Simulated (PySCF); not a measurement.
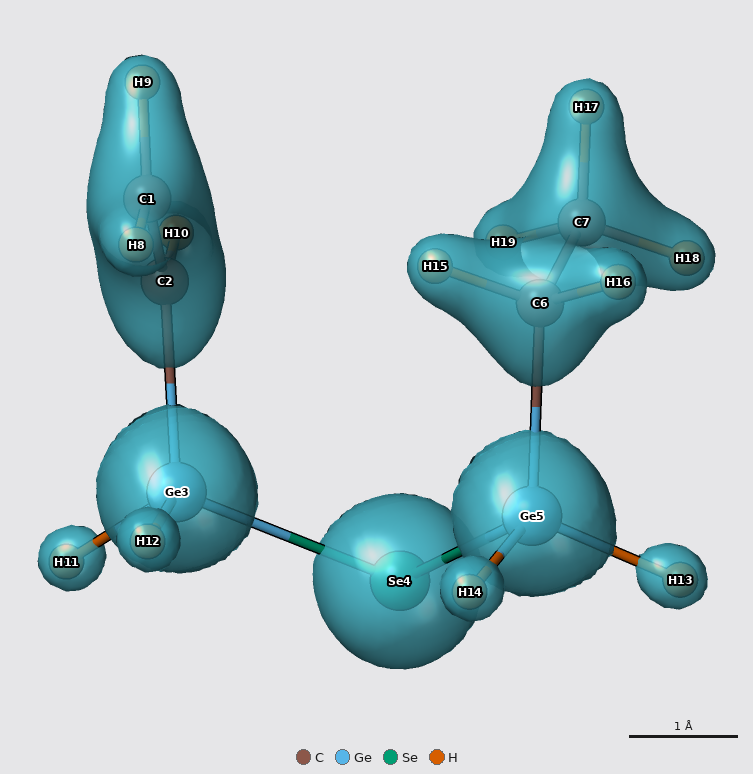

The picture shows: C4H12Ge2Se (SMILES C=[CH][GeH2][Se][GeH2][CH2]C). Isosurface of the electron density at 1 e/Å³ (cyan), seen across its widest extent.

Geometry: GFN2-xTB.

Level of theory: KT2/6-31G*, SCF density, gas phase, non-relativistic in PySCF.

Input file:

```
{"job": {"xc": "KT2", "basis": "6-31G*", "kind": "nmr", "pop": true}, "charge": 0, "multiplicity": 1}
C      1.906957     0.370119     1.638795
C      1.529747    -0.871871     1.386965
Ge     1.745183    -1.731218    -0.358578
Se    -0.306079    -2.321425    -1.333329
Ge    -0.933001    -0.153829    -1.972578
C     -1.205104     1.065341    -0.420447
C     -2.080911     0.439765     0.653267
H      2.382933     0.976022     0.881505
H      1.770359     0.836572     2.603419
H      1.052529    -1.458187     2.162796
H      2.507052    -3.030638    -0.238334
H      2.517842    -0.808555    -1.280527
H     -2.203185    -0.347739    -2.772590
H      0.101274     0.409405    -2.933260
H     -0.231563     1.327903    -0.002514
H     -1.659971     1.984285    -0.791738
H     -2.224542     1.124869     1.487272
H     -3.057796     0.180865     0.247214
H     -1.621527    -0.472004     1.035202
```

Launched as:

```sh
OMP_NUM_THREADS=1 python ens_run.py task.json out
```

How is the density connected at this value?

Answer. At this value the surface falls into nine separate pieces. It bridges the sampled C–C (1.32 Å) and C–H (1.08 Å) contacts, where the density stays above the isovalue. It is pinched off along the sampled C–Ge (1.96 Å) and Ge–Se (2.35 Å) contacts. On the grid the lowest density along these lines, outside the cores, is 2.4 e/Å³ (C–C, 1.32 Å), 0.85 e/Å³ (C–Ge, 1.96 Å), 0.59 e/Å³ (Ge–Se, 2.35 Å) and 1.9 e/Å³ (C–H, 1.08 Å).

The KT2/6-31G* NMR shielding run behind this (19 atoms in its input) took 6.1 min (wall time) on one thread of Intel Xeon at 2.5 GHz, with a peak memory of 1 GiB. The host was shared with other jobs, which can slow a run.
